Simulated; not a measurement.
# CaBW: one candidate of a structure search

Aim: relax a trial structure of CaBW and see where it ends.

Computed with an electronic-structure code (DFT PBE, scalar-relativistic, plane waves, PAW, unless a step's input says otherwise).

## (1) The starting structure

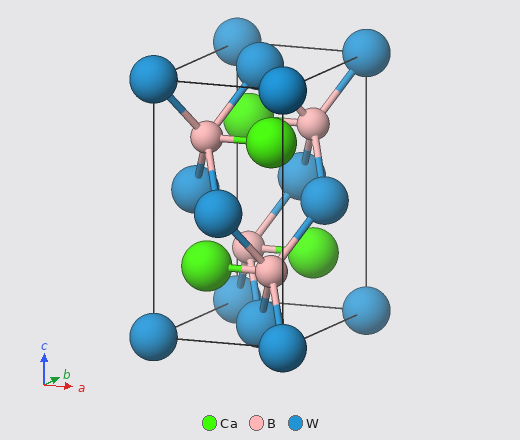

Start, viewed slightly off an axis; calcium green, boron pink, tungsten blue. Atoms on the faces are drawn again on the opposite ones. The cell drawn here is the conventional one.

Structure file:

```cif
data_structure
_symmetry_space_group_name_H-M 'P 1'
_symmetry_Int_Tables_number 1
_cell_length_a 4.4359
_cell_length_b 3.9460
_cell_length_c 3.3271
_cell_angle_alpha 74.623
_cell_angle_beta 59.060
_cell_angle_gamma 46.317
_cell_volume 35.74
loop_
_atom_site_label
_atom_site_type_symbol
_atom_site_fract_x
_atom_site_fract_y
_atom_site_fract_z
_atom_site_occupancy
Ca1 Ca 0.25000 0.25000 0.25000 1
B1 B 0.75000 0.75000 0.75000 1
W1 W 0.00000 0.00000 0.00000 1
```

The cell is invented: random cell by space group and Wyckoff sites (F222, No. 22). The dimensions are guesses.

## (2) A first look at the guess

File input.yaml:

```yaml
crystal:
  lattice:
    - [0.0, 2.75461902, 3.4770137]
    - [1.86583978, 0.0, 3.4770137]
    - [1.86583978, 2.75461902, 0.0]
  atoms:
    - { symbol: Ca, position: [0.25, 0.25, 0.25] }
    - { symbol: B, position: [0.75, 0.75, 0.75] }
    - { symbol: W, position: [0.0, 0.0, 0.0] }
basis:
  ecutwfc: 420
kpoints:
  mp_grid: { grid: [6, 6, 6] }
hamiltonian:
  xc: pbe
scf:
  occupations: { method: gaussian, width: 0.1 }
  lower_state_search: "off"
output:
  forces: true
  stress: true
  eigenvalues: true
```

Run with:

```sh
$ dft run input.yaml --threads 1 --pin off --max-ram 2560MiB --backend cpu --events-out ev --progress --plain --runs-dir out
```

The program printed, shortened:

```text
[...]
SCF converged after 7 iterations
Free energy (F): -12347.801339 eV
[...]
E sigma→0 (E₀):  -12347.798048 eV
Entropy (-TS):   -0.006581 eV (-2.194 meV/atom)
Fermi energy:    18.440473 eV
[...]
--- Forces (eV/Å), atoms counted from 1 ---
  atom   1  Ca     0.00000000     0.00000000     0.00000000
  atom   2  B      0.00000000     0.00000000     0.00000000
  atom   3  W      0.00000000     0.00000000     0.00000000
[...]
--- Stress (GPa, compression-positive) ---
      111.949452       0.000000       0.000000
        0.000000      20.907242       0.000000
        0.000000       0.000000      54.306154
  P = ⅓ Tr σ = 62.3876 GPa (623.876 kbar)
--- Band table (eV; the first three rows and the last of 46) ---
  k-point 0: bands = ["-55.4431", "-21.0460", "-19.9572", "-19.7964", "-19.7643", "-3.1743", "-2.3131", "-1.9306", "9.2186", "14.0173", "15.2149", "16.2936", "17.2890", "17.6868", "20.3030", "20.5799", "21.5241", "22.1258"]
[...]
```

Run time: 1.5 s. Hardware: 1 thread of Intel Xeon 6975P-C (Granite Rapids), shared host; peak memory 0.43 GiB.

Read-out: pressure 62.4 GPa, largest force 0.00 eV/Å, gap on this mesh none (metal). A guess like this is first relaxed loosely on the coarse mesh.

## (3) Rough relaxation on the coarse mesh

Edit input.yaml of step 2 so:

```diff
@@ -22 +22,6 @@
   eigenvalues: true
+relax:
+  adjacent_minimum: "off"
+  f_tol: 0.04
+  max_steps: 70
+  cell: { stress_tol: 0.4 }
```

Run with:

```sh
$ dft run input.yaml --threads 1 --pin off --max-ram 2560MiB --backend cpu --events-out ev --progress --plain --runs-dir out
```

The program printed:

```text
Warning: RAYON_NUM_THREADS=1 ignored (pool sized by the plan → 1); use --threads N
Engine: dft, x86_64-unknown-linux-gnu
Pseudopotentials: kind: paw
Pseudopotential: Ca, paw, valence charge 10, recommended cutoff 420 eV (normal), Ca.paw
Pseudopotential: B, paw, valence charge 3, recommended cutoff 420 eV (normal), B.paw
Pseudopotential: W, paw, valence charge 14, recommended cutoff 420 eV (normal), W.paw
Functional definition: PBE
  parameter kappa = 0.804
  parameter beta = 0.06672455060314922
  exchange = pbe_x(kappa = kappa, mu = beta*pi^2/3)
  correlation = pbe_c(beta = beta)
Crystal: 3 atoms, lattice volume = 35.741 Å³
Basis set: ecut = 420 eV, 705 PW (Γ), exchange–correlation on 60×54×48 points (8 copies of the dense FFT grid, shifted against one another)
Bands: 18, of which v1, the nominal top of the filled ones, is band 14 counted from 1 (13 counted from 0)
Symmetry: 4 space group operations
Space group: F222 (ITA 22), of the structure as read, at distance tolerance 3.3e-5 Å
k-points: 46 of 216 (time reversal used)
Non-local potential: Ca, projectors of the file, l = 0: 3, l = 1: 2, l = 2: 2
Non-local potential: B, projectors of the file, l = 0: 2, l = 1: 2, l = 2: 1
Non-local potential: W, projectors of the file, l = 0: 3, l = 1: 2, l = 2: 2, l = 3: 1
PAW form: soft (Blöchl's): semilocal exchange-correlation on the pseudo side does not see the compensation charge
PAW one-centre angular grid: Ca, 110 points (default); XC on 64 Gauss nodes
PAW one-centre angular grid: B, 110 points (default); XC on 64 Gauss nodes
PAW one-centre angular grid: W, 590 points (default); XC on 64 Gauss nodes
Initial density: superposition of atomic densities (neutral atoms: chi_scale 0, normalization atom), corrected by the library's trained network
Initial wavefunctions: pseudopotential atomic-orbital guess
Functional: x = pbe(κ = 0.804, μ = 0.2195149727645171), c = pbe(β = 0.06672455060314922)
SCF iter   1: F=—  HF=-12347.839163 eV  |F-HF|=—  |Δ(HF+E_count)|=         —  Δρ=1.88e-2  dr2=1.67e-1  ethr=1.77e-3  ⟨swp⟩=5.8  Hψ=4999  notcnv=0
preconditioner: auto → Kerker (q_TF=auto, 2.604 Å⁻¹)  [metal: Δε(μ)=0.064 eV  Ē_g=12.064 eV  σ=0.100 eV  W_gap=0.34  n_scr=12 (ndim 8)  ℏωp=25.6 eV  f_vac=0.000  D(μ)=1.25/eV (n_scr^D=12)]
SCF iter   2: F=—  HF=-12347.805981 eV  |F-HF|=—  |Δ(HF+E_count)|=   3.32e-2  Δρ=7.55e-3  dr2=1.73e-2  ethr=6.17e-4  ⟨swp⟩=2.0  Hψ=1381  notcnv=0  defer=12
SCF iter   3: F=—  HF=-12347.802246 eV  |F-HF|=—  |Δ(HF+E_count)|=   3.74e-3  Δρ=3.33e-3  dr2=4.13e-3  ethr=6.41e-5  ⟨swp⟩=2.0  Hψ=1390  notcnv=0  defer=12
SCF iter   4: F=—  HF=-12347.801374 eV  |F-HF|=—  |Δ(HF+E_count)|=   8.72e-4  Δρ=6.58e-4  dr2=1.70e-4  ethr=1.53e-5  ⟨swp⟩=2.0  Hψ=1347  notcnv=0  defer=12
SCF iter   5: F=—  HF=-12347.801338 eV  |F-HF|=—  |Δ(HF+E_count)|=   3.59e-5  Δρ=1.62e-4  dr2=9.98e-6  ethr=6.28e-7  ⟨swp⟩=2.2  Hψ=996  notcnv=0  defer=12
SCF iter   6: F=—  HF=-12347.801339 eV  |F-HF|=—  |Δ(HF+E_count)|=   8.48e-7  Δρ=4.32e-5  dr2=5.01e-7  ethr=3.70e-8  ⟨swp⟩=2.6  Hψ=1412  notcnv=0  defer=12
SCF iter   7: F=-12347.801339 eV  HF=-12347.801339 eV  |F-HF|=1.58e-9  |Δ(HF+E_count)|=   8.33e-9  Δρ=6.81e-6  dr2=1.10e-8  ethr=3.70e-10  ⟨swp⟩=6.9  Hψ=4021  notcnv=0
SCF 1 converged in 7 iterations: F = -12347.801339 eV  dr2 = 1.10e-8
relax step   1: F+E_penalty+E_count = -12347.80133879 eV  Δ(F+E_penalty+E_count) = +0.000e0 eV  max|allowed force component| = 0.000e0 eV/Å  Δτ_max = 0.0000 Å  P = +62.388 GPa  Ω = 35.741 Å³  (7 SCF iters, dr2 threshold 1.00e-7 eV, accepted)
Crystal: 3 atoms, lattice volume = 39.025 Å³
Basis set: ecut = 420 eV, 769 PW (Γ), exchange–correlation on 60×54×48 points (8 copies of the dense FFT grid, shifted against one another)
Initial density: handed on by an earlier stage of this run
Initial wavefunctions: those handed on with the density
iter 1 solved again at ethr=1.04e-3 eV; its pass at ethr=3.10e-3 eV (dr2=2.80e-1 eV) is discarded
SCF iter   1: F=—  HF=-12349.261232 eV  |F-HF|=—  |Δ(HF+E_count)|=         —  Δρ=1.87e-2  dr2=2.82e-1  ethr=1.04e-3  ⟨swp⟩=1.0  Hψ=5465  notcnv=0
preconditioner: auto → Kerker (q_TF=auto, 2.566 Å⁻¹)  [metal: Δε(μ)=0.006 eV  Ē_g=11.680 eV  σ=0.100 eV  W_gap=0.04  n_scr=12 (ndim 8)  ℏωp=24.5 eV  f_vac=0.000  D(μ)=1.28/eV (n_scr^D=12)]
SCF iter   2: F=—  HF=-12349.212706 eV  |F-HF|=—  |Δ(HF+E_count)|=   4.85e-2  Δρ=5.05e-3  dr2=1.12e-2  ethr=1.04e-3  ⟨swp⟩=2.0  Hψ=1223  notcnv=0
SCF iter   3: F=—  HF=-12349.210536 eV  |F-HF|=—  |Δ(HF+E_count)|=   2.17e-3  Δρ=2.64e-3  dr2=3.44e-3  ethr=4.17e-5  ⟨swp⟩=1.6  Hψ=1094  notcnv=0
SCF iter   4: F=—  HF=-12349.209649 eV  |F-HF|=—  |Δ(HF+E_count)|=   8.87e-4  Δρ=4.99e-4  dr2=1.37e-4  ethr=1.27e-5  ⟨swp⟩=2.0  Hψ=1087  notcnv=0
SCF iter   5: F=—  HF=-12349.209623 eV  |F-HF|=—  |Δ(HF+E_count)|=   2.64e-5  Δρ=1.34e-4  dr2=8.88e-6  ethr=5.09e-7  ⟨swp⟩=2.0  Hψ=1032  notcnv=0
SCF iter   6: F=—  HF=-12349.209622 eV  |F-HF|=—  |Δ(HF+E_count)|=   8.74e-7  Δρ=3.31e-5  dr2=4.12e-7  ethr=3.29e-8  ⟨swp⟩=2.3  Hψ=1155  notcnv=0
SCF iter   7: F=-12349.209622 eV  HF=-12349.209622 eV  |F-HF|=3.04e-9  |Δ(HF+E_count)|=   1.69e-8  Δρ=6.08e-6  dr2=1.38e-8  ethr=1.11e-9  ⟨swp⟩=5.5  Hψ=3581  notcnv=0
SCF 2 converged in 7 iterations: F = -12349.209622 eV  dr2 = 1.38e-8
relax step   2: F+E_penalty+E_count = -12349.20962211 eV  Δ(F+E_penalty+E_count) = -1.408e0 eV  max|allowed force component| = 0.000e0 eV/Å  Δτ_max = 0.0000 Å  P = +40.784 GPa  Ω = 39.025 Å³  energy of the carried Pulay correction = -1.811e-3 eV  (7 SCF iters, dr2 threshold 3.00e-7 eV, accepted)
Crystal: 3 atoms, lattice volume = 41.545 Å³
Basis set: ecut = 420 eV, 807 PW (Γ), exchange–correlation on 60×54×48 points (8 copies of the dense FFT grid, shifted against one another)
iter 1 solved again at ethr=6.43e-4 eV; its pass at ethr=3.10e-3 eV (dr2=1.74e-1 eV) is discarded
SCF iter   1: F=—  HF=-12350.189796 eV  |F-HF|=—  |Δ(HF+E_count)|=         —  Δρ=1.41e-2  dr2=1.75e-1  ethr=6.43e-4  ⟨swp⟩=1.0  Hψ=5290  notcnv=0
preconditioner: auto → Kerker (q_TF=auto, 2.539 Å⁻¹)  [metal: Δε(μ)=0.062 eV  Ē_g=11.430 eV  σ=0.100 eV  W_gap=0.32  n_scr=12 (ndim 8)  ℏωp=23.8 eV  f_vac=0.000  D(μ)=1.42/eV (n_scr^D=12)]
SCF iter   2: F=—  HF=-12350.166986 eV  |F-HF|=—  |Δ(HF+E_count)|=   2.28e-2  Δρ=7.29e-3  dr2=4.63e-2  ethr=6.43e-4  ⟨swp⟩=1.0  Hψ=829  notcnv=0
SCF iter   3: F=—  HF=-12350.158361 eV  |F-HF|=—  |Δ(HF+E_count)|=   8.63e-3  Δρ=8.13e-4  dr2=3.97e-4  ethr=1.72e-4  ⟨swp⟩=2.0  Hψ=948  notcnv=0
SCF iter   4: F=—  HF=-12350.158278 eV  |F-HF|=—  |Δ(HF+E_count)|=   8.26e-5  Δρ=2.15e-4  dr2=2.03e-5  ethr=1.47e-6  ⟨swp⟩=2.1  Hψ=1089  notcnv=0
SCF iter   5: F=—  HF=-12350.158280 eV  |F-HF|=—  |Δ(HF+E_count)|=   1.59e-6  Δρ=5.29e-5  dr2=1.69e-6  ethr=7.53e-8  ⟨swp⟩=2.0  Hψ=1056  notcnv=0
SCF iter   6: F=-12350.158280 eV  HF=-12350.158280 eV  |F-HF|=1.15e-8  |Δ(HF+E_count)|=   1.52e-7  Δρ=1.25e-5  dr2=7.84e-8  ethr=1.11e-9  ⟨swp⟩=5.5  Hψ=3786  notcnv=0
SCF 3 converged in 6 iterations: F = -12350.158280 eV  dr2 = 7.84e-8
relax step   3: F+E_penalty+E_count = -12350.15827978 eV  Δ(F+E_penalty+E_count) = -9.487e-1 eV  max|allowed force component| = 2.035e-16 eV/Å  Δτ_max = 0.0000 Å  P = +28.400 GPa  Ω = 41.545 Å³  energy of the carried Pulay correction = -3.087e-3 eV  (6 SCF iters, dr2 threshold 3.00e-7 eV, accepted)
[... from here on, the SCF cycles and remarks between the steps are left out ...]
relax step   4: F+E_penalty+E_count = -12350.86813412 eV  Δ(F+E_penalty+E_count) = -7.099e-1 eV  max|allowed force component| = 0.000e0 eV/Å  Δτ_max = 0.0000 Å  P = +19.372 GPa  Ω = 43.881 Å³  energy of the carried Pulay correction = -4.192e-3 eV  (6 SCF iters, dr2 threshold 3.00e-7 eV, accepted)
relax step   5: F+E_penalty+E_count = -12351.45746910 eV  Δ(F+E_penalty+E_count) = -5.893e-1 eV  max|allowed force component| = 2.683e-16 eV/Å  Δτ_max = 0.0000 Å  P = +14.931 GPa  Ω = 44.833 Å³  energy of the carried Pulay correction = -4.595e-3 eV  (6 SCF iters, dr2 threshold 3.00e-7 eV, accepted)
relax step   6: F+E_penalty+E_count = -12351.77864501 eV  Δ(F+E_penalty+E_count) = -3.212e-1 eV  max|allowed force component| = 0.000e0 eV/Å  Δτ_max = 0.0000 Å  P = +7.719 GPa  Ω = 46.980 Å³  energy of the carried Pulay correction = -5.528e-3 eV  (6 SCF iters, dr2 threshold 3.00e-7 eV, accepted)
relax step   7: F+E_penalty+E_count = -12351.92928347 eV  Δ(F+E_penalty+E_count) = -1.506e-1 eV  max|allowed force component| = 0.000e0 eV/Å  Δτ_max = 0.0000 Å  P = +2.113 GPa  Ω = 48.779 Å³  energy of the carried Pulay correction = -6.265e-3 eV  (6 SCF iters, dr2 threshold 3.00e-7 eV, accepted)
relax step   8: F+E_penalty+E_count = -12351.95002492 eV  Δ(F+E_penalty+E_count) = -2.074e-2 eV  max|allowed force component| = 0.000e0 eV/Å  Δτ_max = 0.0000 Å  P = -0.455 GPa  Ω = 49.476 Å³  energy of the carried Pulay correction = -6.534e-3 eV  (6 SCF iters, dr2 threshold 3.00e-7 eV, accepted)
relax step   9: F+E_penalty+E_count = -12351.95043546 eV  Δ(F+E_penalty+E_count) = -4.105e-4 eV  max|allowed force component| = 1.295e-16 eV/Å  Δτ_max = 0.0000 Å  P = -0.042 GPa  Ω = 49.331 Å³  energy of the carried Pulay correction = -6.476e-3 eV  (6 SCF iters, dr2 threshold 3.00e-7 eV, accepted)
relax step  10: F+E_penalty+E_count = -12352.10215012 eV  Δ(F+E_penalty+E_count) = -1.517e-1 eV  max|allowed force component| = 1.295e-16 eV/Å  Δτ_max = 0.0000 Å  P = +3.374 GPa  Ω = 49.331 Å³  stress off target by 8.50e0 GPa  SCF on the basis re-selected at this cell (its energy is not comparable with the rows above)  (6 SCF iters)
relax step  11: F+E_penalty+E_count = -12352.14678430 eV  Δ(F+E_penalty+E_count) = -4.463e-2 eV  max|allowed force component| = 0.000e0 eV/Å  Δτ_max = 0.0000 Å  P = +1.223 GPa  Ω = 50.425 Å³  energy of the carried Pulay correction = -4.221e-4 eV  (6 SCF iters, dr2 threshold 3.00e-7 eV, accepted)
relax step  12: F+E_penalty+E_count = -12352.15831200 eV  Δ(F+E_penalty+E_count) = -1.153e-2 eV  max|allowed force component| = 1.041e-16 eV/Å  Δτ_max = 0.0000 Å  P = +0.066 GPa  Ω = 51.070 Å³  energy of the carried Pulay correction = -6.951e-4 eV  (6 SCF iters, dr2 threshold 3.00e-7 eV, accepted)
Basis set: ecut = 420 eV, 1001 PW (Γ), exchange–correlation on 64×64×50 points (8 copies of the dense FFT grid, shifted against one another)
iter 1 solved again at ethr=2.58e-6 eV; its pass at ethr=3.10e-3 eV (dr2=6.97e-4 eV) is discarded
SCF iter   1: F=—  HF=-12352.159128 eV  |F-HF|=—  |Δ(HF+E_count)|=         —  Δρ=1.47e-4  dr2=7.59e-7  ethr=2.58e-6  ⟨swp⟩=2.5  Hψ=6640  notcnv=0
eigensolver tolerance schedule: the retry pair's looser diagonalisation over-reported the residual by 917.02 of it (diagonalisation noise at 3.24 of the residual, at the tolerance the schedule requests for it); recorded, not acted on — ethr = c·dr2/N_el stays at c = 1.0e-1
preconditioner: auto → Kerker (q_TF=auto, 2.453 Å⁻¹)  [metal: Δε(μ)=0.005 eV  Ē_g=10.860 eV  σ=0.100 eV  W_gap=0.03  n_scr=14 (ndim 8)  ℏωp=21.4 eV  f_vac=0.000  D(μ)=4.69/eV (n_scr^D=64)]
SCF iter   2: F=—  HF=-12352.159160 eV  |F-HF|=—  |Δ(HF+E_count)|=   3.18e-5  Δρ=7.60e-5  dr2=1.93e-7  ethr=2.81e-9  ⟨swp⟩=2.6  Hψ=1138  notcnv=0
SCF iter   3: F=—  HF=-12352.159171 eV  |F-HF|=—  |Δ(HF+E_count)|=   1.16e-5  Δρ=4.35e-6  dr2=4.28e-9  ethr=7.15e-10  ⟨swp⟩=2.2  Hψ=1191  notcnv=0
iter 4 did not close the SCF: its close was put off for the readings that it lacked (scf_convergence_deferred on its scf_iter line)
SCF iter   4: F=-12352.159171 eV  HF=-12352.159171 eV  |F-HF|=2.69e-10  |Δ(HF+E_count)|=   1.32e-8  Δρ=1.00e-6  dr2=8.68e-10  ethr=1.59e-11  ⟨swp⟩=2.2  Hψ=1147  notcnv=0
iter 5 did not close the SCF: its close was put off for the readings that it lacked (scf_convergence_deferred on its scf_iter line)
SCF iter   5: F=-12352.159171 eV  HF=-12352.159171 eV  |F-HF|=5.46e-12  |Δ(HF+E_count)|=  3.91e-10  Δρ=3.89e-7  dr2=1.40e-10  ethr=3.22e-12  ⟨swp⟩=2.2  Hψ=1202  notcnv=0
SCF iter   6: F=-12352.159171 eV  HF=-12352.159171 eV  |F-HF|=1.27e-11  |Δ(HF+E_count)|=  5.46e-12  Δρ=8.14e-8  dr2=3.71e-12  ethr=1.00e-12  ⟨swp⟩=2.2  Hψ=2353  notcnv=0
SCF 13 converged in 6 iterations: F = -12352.159171 eV  dr2 = 3.71e-12
relax step  13: F+E_penalty+E_count = -12352.15917147 eV  Δ(F+E_penalty+E_count) = -8.595e-4 eV  max|allowed force component| = 1.041e-16 eV/Å  Δτ_max = 0.0000 Å  P = +0.064 GPa  Ω = 51.070 Å³  stress off target by 3.94e-1 GPa  SCF on the basis re-selected at this cell (its energy is not comparable with the rows above)  (6 SCF iters)
basis re-selected at this cell: Δ(F+E_penalty+E_count) = -8.595e-4 eV, ΔP = -0.001 GPa vs the last step (what re-selecting the basis moved, of the pressure what is left beyond the Pulay correction that the steps carried, after the strain that the cell walked since its last selection, with what the two solves' SCF thresholds leave and, on support functions, any second-order correction that the steps lacked; it is no measure of the basis error at this ecutwfc). The dense FFT grid was sized anew with the basis: this SCF ran on 32×32×25 points, the steps before it on 32×32×24, so part of this shift can come from that change (see relax.cell in the input reference). This SCF's stress stands 3.94e-1 GPa from its target on what of the cell is left free (relax.cell.stress_tol is 4.00e-1 GPa) and its largest allowed force component is 1.04e-16 eV/Å (relax.f_tol is 4.00e-2 eV/Å): within both
SCF converged after 6 iterations
Free energy (F): -12352.159171 eV
Harris-Foulkes:  -12352.159171 eV  (|F-HF|=1.27e-11)
Internal energy: -12352.135737 eV  (E = F + TS)
E sigma→0 (E₀):  -12352.147454 eV
Entropy (-TS):   -0.023434 eV (-7.811 meV/atom)
Fermi energy:    11.830272 eV
--- Per-component energies (eV) ---
  E_band       = -284.407395
  E_kinetic    = 774.591486
  E_local      = -1684.883681  (includes V_loc(G=0)·N_el)
  E_nonlocal   = 81.664285
  E_hartree    = 591.139545
  E_xc         = -433.348072
  E_vxc        = -444.484588  (∫ρ·V_xc dr)
  E_paw        = -9500.532361  (= ΣΔE_a)
  E_vpaw       = -193.573930  (= ΣTr[D̂ρ^β])
  E_aug_tail   = -0.000066  (compensation charges beyond the density's cutoff)
  E_ewald      = -2180.766873
  E_smearing   = -0.023434  (= −TS)
  E_closure    = -0.000000  (closes the sum)
  Σ components = -12352.159171   (vs F -12352.159171, Δ=0.00e0)
--- Forces (eV/Å), atoms counted from 1 ---
  atom   1  Ca     0.00000000     0.00000000    -0.00000000
  atom   2  B     -0.00000000     0.00000000    -0.00000000
  atom   3  W      0.00000000     0.00000000     0.00000000
  max |Σ_I F_I| component: 5.55e-17 eV/Å
--- Stress (GPa, compression-positive) ---
        0.393531       0.000000       0.000000
        0.000000       0.027637      -0.000000
        0.000000      -0.000000      -0.227978
  P = ⅓ Tr σ = 0.0644 GPa (0.644 kbar)
--- Band table (eV; the first three rows and the last of 46) ---
  k-point 0: bands = ["-61.9363", "-27.2831", "-26.2437", "-26.2423", "-26.1188", "-8.6575", "-8.3908", "-8.3894", "3.8793", "9.3555", "9.6465", "10.8644", "10.8694", "12.4792", "14.0600", "14.5256", "15.1910", "15.4342"]
  k-point 1: bands = ["-61.9361", "-27.3034", "-26.2434", "-26.2420", "-26.1026", "-8.6674", "-8.4438", "-8.3780", "4.2968", "9.1537", "10.1178", "10.4985", "10.6498", "12.3420", "13.2010", "14.2250", "14.9328", "15.2648"]
  k-point 2: bands = ["-61.9355", "-27.3413", "-26.2489", "-26.2413", "-26.0666", "-8.6865", "-8.5448", "-8.3536", "5.2979", "8.8964", "9.5289", "10.3774", "10.9025", "11.8656", "12.4961", "14.1443", "14.4500", "15.4824"]
  k-point 45: bands = ["-61.9362", "-27.4497", "-26.2462", "-26.2448", "-25.9213", "-8.7727", "-8.3577", "-8.3565", "5.2853", "7.6034", "10.2714", "10.4301", "10.9711", "10.9757", "12.8904", "13.7535", "13.7539", "16.3046"]
--- Relaxed structure (11 steps of the walk, 11 accepted, 2 SCFs on fresh bases) ---
  F+E_penalty+E_count = -12352.15917147 eV   max|allowed force component| = 1.041e-16 eV/Å   (the final SCF, on the basis selected at the relaxed cell)
  cell:  # Å, volume = 51.0700 Å³
    - [0.0, 2.5784956698893726, 3.849545040912154]
    - [2.5725290029499077, 0.0, 3.849545040912154]
    - [2.5725290029499077, 2.5784956698893726, 0.0]
  atoms:
    - { symbol: Ca, position: [0.25000000000000006, 0.25000000000000006, 0.24999999999999994] }
    - { symbol: B, position: [0.7500000000000001, 0.7500000000000001, 0.7499999999999999] }
    - { symbol: W, position: [0.0, 0.0, 0.0] }
```

It took 22 s on 1 thread of Intel Xeon 6975P-C (Granite Rapids), shared host; peak memory 0.48 GiB.

Relaxation path:

```
step  E - E(step 1) (eV/cell)  largest force component (eV/Å)  pressure (GPa)  volume (Å³)
   1                   0.0000                          0.0000           62.39        35.74
   2                  -1.4083                          0.0000           40.78        39.02
   3                  -2.3569                          0.0000           28.40        41.55
   4                  -3.0668                          0.0000           19.37        43.88
   5                  -3.6561                          0.0000           14.93        44.83
   6                  -3.9773                          0.0000            7.72        46.98
   7                  -4.1279                          0.0000            2.11        48.78
   8                  -4.1487                          0.0000           -0.46        49.48
   9                  -4.1491                          0.0000           -0.04        49.33
  10                  -4.3008                          0.0000            3.37        49.33
  11                  -4.3454                          0.0000            1.22        50.42
  12                  -4.3570                          0.0000            0.07        51.07
  13                  -4.3578                          0.0000            0.06        51.07
```

Step 1 is the start. Steps 10, 13 each repeat the geometry before them on a plane-wave basis chosen anew, so the energy can jump there without any move.

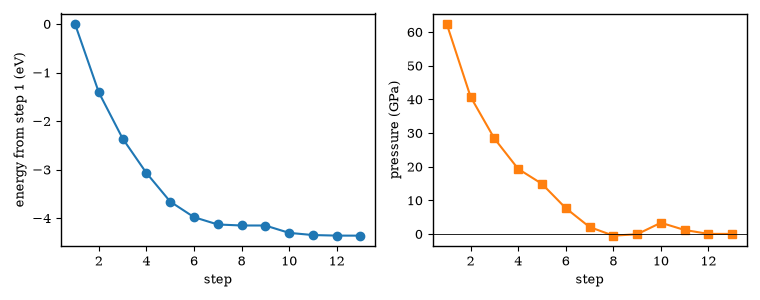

Energy and pressure along the relaxation.

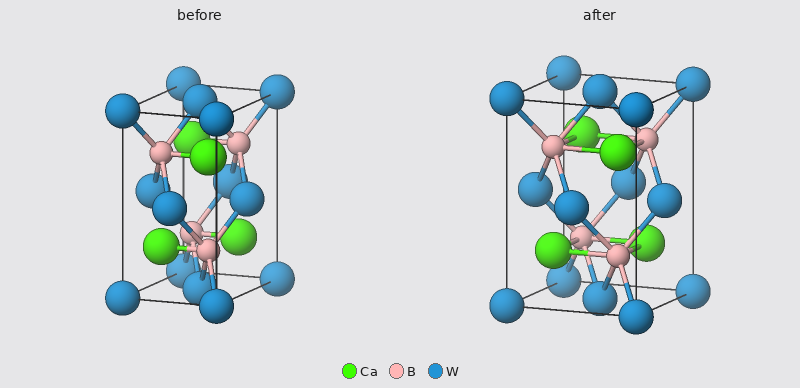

The structure before (left) and after (right) the relaxation, drawn at the same scale.

Lengths and angles in the start's conventional setting:

|  | before | after | change |
| --- | --- | --- | --- |
| a (Å) | 3.732 | 5.145 | +37.9 % |
| b (Å) | 5.509 | 5.157 | -6.4 % |
| c (Å) | 6.954 | 7.699 | +10.7 % |
| volume (Å³/atom) | 11.91 | 17.02 | +42.9 % |
| shortest distance (Å) | 1.866 | 2.573 | +37.9 % |
| space group (0.01 Å) | F222 | F222 | same |

Forces and stress were held to the start's 4 operations: a distortion of lower symmetry was not tested.

(Continued in part 2 of 2.)
